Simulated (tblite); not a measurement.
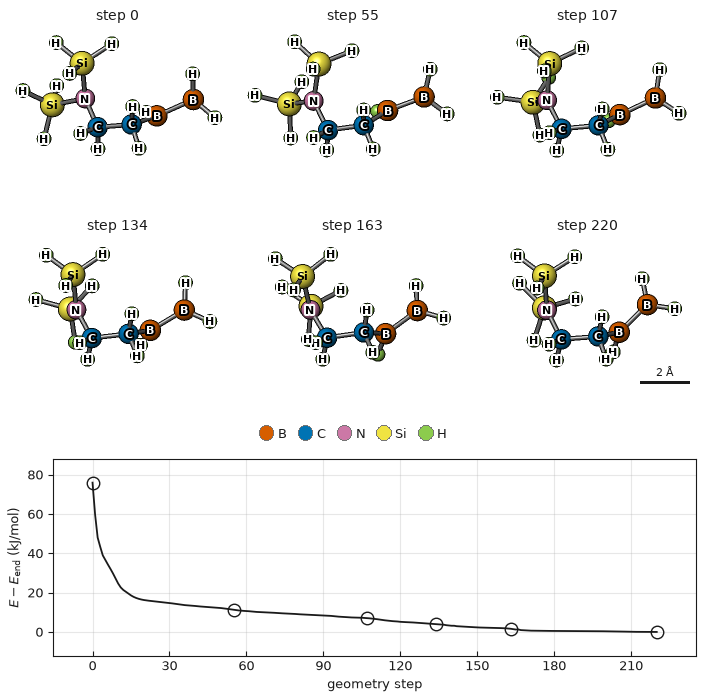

Frames of a relaxation of C2H13B2NSi2, marked on the history of the run. Style: ball-and-stick. Shown at a tilt.

These are results of GFN2-xTB geometry optimisation, gas phase (tblite), not measurements. 

What happens along the run?

An H atom moves most after the best rigid fit: 2.04 Å. By element the largest moves are H 2.04 Å, Si 0.96 Å, B 0.95 Å, N 0.59 Å, C 0.48 Å. Some distances before and after: B–B 1.679 → 1.622 Å, C–C 1.500 → 1.536 Å, N–Si 1.765 → 1.736 Å, C–H 1.120 → 1.093 Å. Bond angles that change, for instance: N–Si–H 116.0° → 106.3°, Si–N–Si 114.9° → 122.7°, B–B–H 115.7° → 122.4°. Among other motions, groups turn about B–C by about 40°. After 220 geometry steps the energy has fallen by 76.0 kJ/mol. From step 0 to 55: an H atom moves most (0.54 Å), energy −64.7 kJ/mol. From step 55 to 107: an H atom moves most (0.60 Å), energy −4.24 kJ/mol. From step 107 to 134: an H atom moves most (0.70 Å), energy −3.02 kJ/mol. From step 134 to 163: an H atom moves most (0.67 Å), energy −2.39 kJ/mol. From step 163 to 220: an H atom moves most (0.51 Å), energy −1.63 kJ/mol.

```tsv
step	E − E(0), kJ/mol
0	0.00
1	-16.22
2	-27.95
3	-32.63
4	-37.00
5	-39.35
6	-41.67
7	-43.89
8	-46.24
9	-48.78
10	-51.33
21	-59.91
32	-61.60
43	-63.10
54	-64.48
65	-65.83
76	-66.60
87	-67.37
98	-68.32
109	-69.17
121	-70.90
132	-71.74
143	-73.10
154	-73.79
165	-74.73
176	-75.41
187	-75.47
198	-75.59
209	-75.84
220	-75.95
```

Timing: a run of the GFN2-xTB geometry optimisation behind this (20 atoms in its input) took 2.9 s on one thread of Arm Neoverse N1, with a peak memory of 0.18 GiB. The host was shared, so the time is rough.
